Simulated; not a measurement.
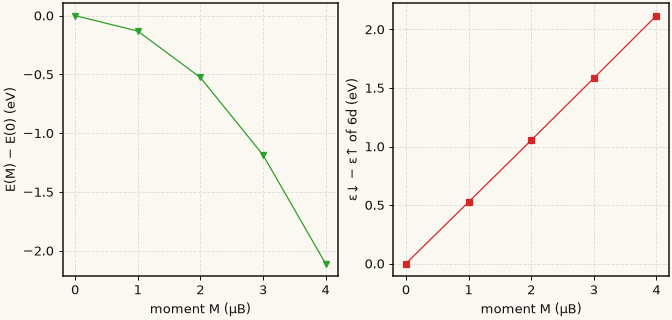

For Hs in [Rn] 5f14 6d6 7s2, the spin moment of the 6d shell is fixed at a series of values. All numbers are computed, not measured: scalar-relativistic Kohn-Sham, PBE, spin-polarised, spherical densities, point nucleus (the in-house radial solver). The plot shows the energy and the exchange splitting.

Q: Describe both curves.

A: The energy falls with the moment, to −2.11 eV at M = 4 μB, the largest moment run, in line with Hund's first rule (at fractional spins the functional's fractional-spin error adds to the fall). A fit E = −I M²/4 gives an exchange integral I of about 0.53 eV, and the exchange splitting grows nearly in proportion to M, to 2.12 eV (0.53 eV per μB).

Time and hardware: 5 timed runs behind this took 0.42 to 0.43 s of wall time each (median 0.43 s), on one thread (processor not recorded).
